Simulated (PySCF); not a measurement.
# C₃H₆S₂, SMILES `SC1CSC1`: electronic structure

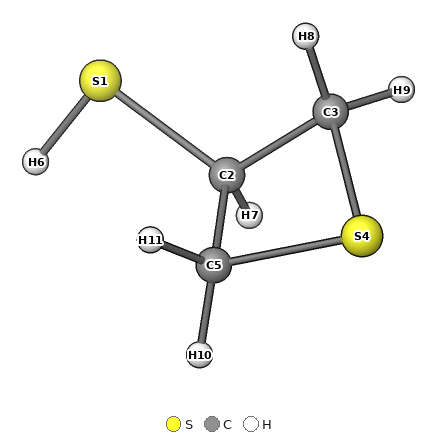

The molecule, with its atoms numbered as below. No frequency check shows the geometry to be a minimum.

Geometry (Å), atoms numbered from 1:

```
S1      -2.0814    0.0737    0.1889
C2      -0.3915   -0.0060   -0.5156
C3       0.5105    1.1327   -0.0574
S4       1.9337   -0.0093    0.1205
C5       0.4899   -1.1338    0.0121
H6      -2.5526   -0.9735   -0.4832
H7      -0.4860   -0.0350   -1.6018
H8       0.2296    1.5378    0.9137
H9       0.6746    1.9368   -0.7694
H10      0.6413   -1.9820   -0.6509
H11      0.2030   -1.4729    1.0065
```

### 1. Removing or adding an electron

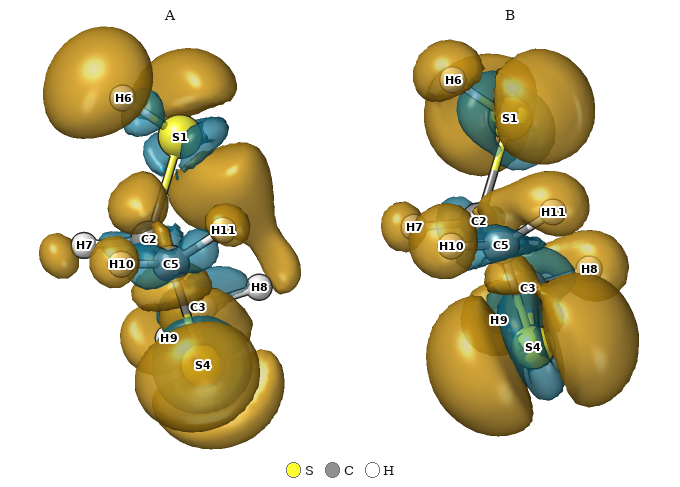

The two Fukui functions at ±0.015 e/Å³ (yellow positive, teal negative).

Method: B3LYP/def2-SVP; geometry: GFN2-xTB; program: PySCF.

Which panel is f⁻ (electron removed) and which f⁺ (electron added)?

Answer. A is f⁺, B is f⁻. f⁻ (Hirshfeld-condensed) is largest on S4 (0.40) and S1 (0.24); the vertical ionisation energy is 8.51 eV. f⁺ (Hirshfeld-condensed) is largest on S4 (0.23), S1 (0.20) and H6 (0.15); the vertical electron affinity is −2.19 eV (the stability of the anion's solution wasn't checked; negative, but this basis has no diffuse functions, so it doesn't show that the anion is unbound).

What chemical potential and hardness follow from the two energies?

Answer. μ = −(I + A)/2 = −3.16 eV and η = I − A = 10.70 eV.

### 2. Localised orbitals

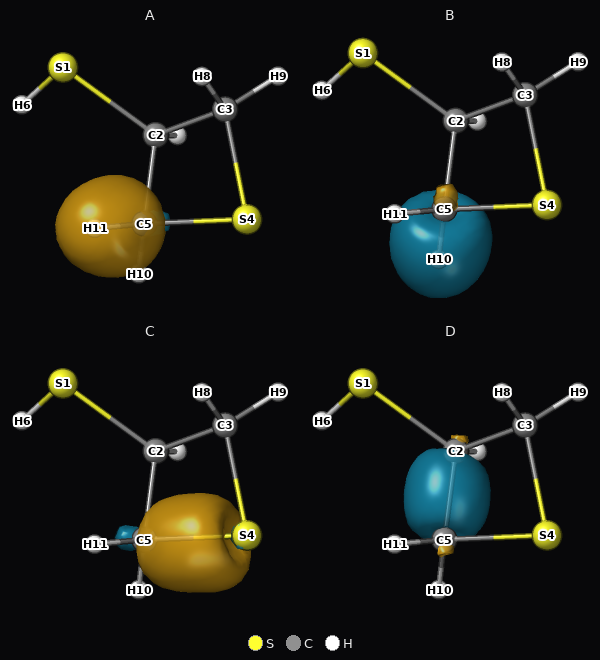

Foster–Boys orbitals, occupied; each surface holds about 70 % of the orbital's density. Energies are diagonal elements of the Fock matrix.

Computed with PySCF, PBE0/def2-SVP, geometry: GFN2-xTB.

Identify each orbital.

Answer. By panel:
- A: σ bond C5–H11 (C5 56 %, H11 44 %; −13.9 eV)
- B: σ bond C5–H10 (C5 56 %, H10 44 %; −14.0 eV)
- C: σ bond S4–C5 (S4 52 %, C5 48 %; −14.5 eV)
- D: σ bond C5–C2 (C5 50 %, C2 50 %; −15.2 eV)

### 3. Magnetic shielding

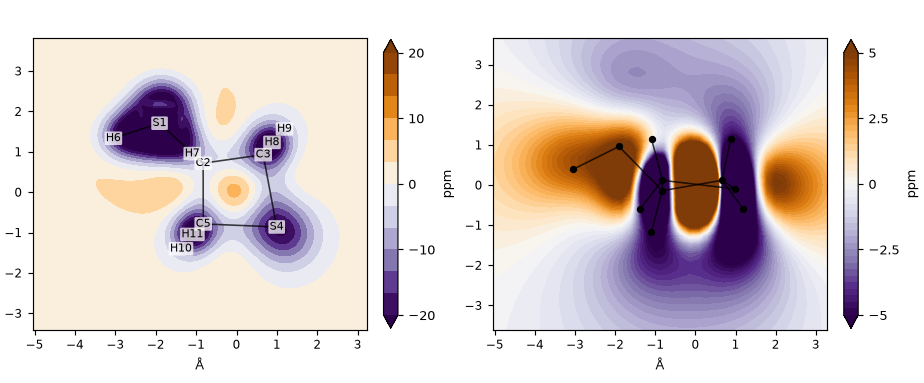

NICSzz (the component normal to the ring) 1.0 Å above the plane of the 4-membered ring C2/C3/S4/C5 (left) and NICSzz (the component normal to the ring) in a plane perpendicular to the same ring (right); GIAO shieldings; atoms are projected onto the map; negative values mean shielding.

PySCF calculation, B3LYP/def2-SVP, gas phase; geometry: GFN2-xTB.

What does the map say about the ring?

Answer. It is neither clearly shielded nor deshielded above its centre; its σ bonds alone give such values, so they don't measure π aromaticity: NICS(0) = −2.5, NICS(1) = +0.4, NICS(1)zz = +7.4 ppm.

What absolute proton shieldings does the same calculation give?

Answer. From 27.7 ppm (H7) to 30.6 ppm (H6).

Time and hardware: 3 timed runs behind this (inputs of 11 atoms) took 13 s to 3.9 min of wall time each, on one thread of Arm Neoverse V2. The hosts were shared with other jobs, which can slow a run.
